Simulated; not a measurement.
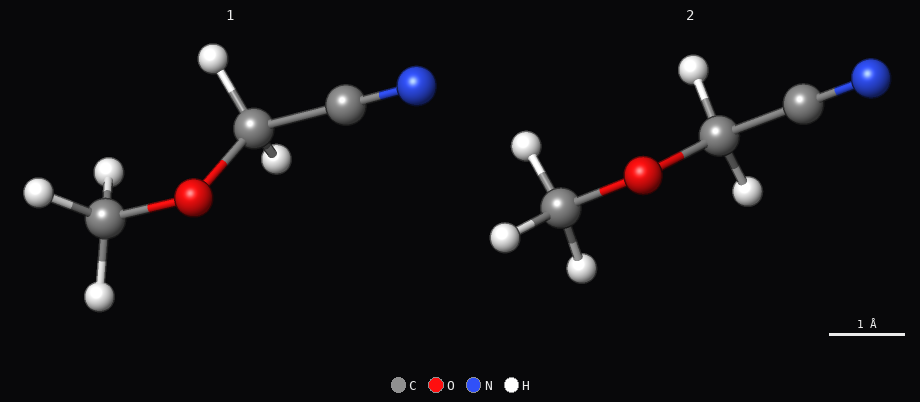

Two geometries of C$_{3}$H$_{5}$NO, drawn at one scale. One is the start of a relaxation, the other its converged end. A ball-and-stick model, seen from a free direction.

All numbers below come from RKS PBE/def2-SVP. Set-up: no spin polarisation; force threshold 0.015 eV/Å; at most 40 steps.

Question: Which geometry has the lower energy?

Answer: Structure 2 is the relaxed one. The run was meant to prepare an end point of a later path (torsion) calculation, from a guessed geometry; whether the relaxed structure still is that end point isn't judged here. The largest move after the best rigid fit is that of an H atom, 0.77 Å. Largest moves by element: H 0.77 Å, O 0.33 Å, C 0.16 Å, N 0.14 Å. Among the contacts that change: C–O 1.454 → 1.405 Å, C–C 1.512 → 1.469 Å, C–H 1.083 → 1.121 Å, C–O 1.432 → 1.412 Å. Bond angles that change, for instance: H–C–H 112.1° → 106.2°, O–C–H 107.3° → 112.1°, C–O–C 107.7° → 112.2°. Among other motions, groups turn about C–O by about 60°. The energy falls by 7.26 kcal/mol in 10 geometry steps. Largest force component: 2.9 eV/Å at the start, 0.005 eV/Å at the end.

The PBE/def2-SVP relaxation behind this (10 atoms in its input) took 17 s on 2 threads of Arm Neoverse V2, with a peak memory of 0.12 GiB. Launch command: `dft run input.yaml --threads 2 --pin off --max-ram 3072MiB --backend cpu --events-out ev --progress --plain --runs-dir out`. The host was shared, and the program was a development build.
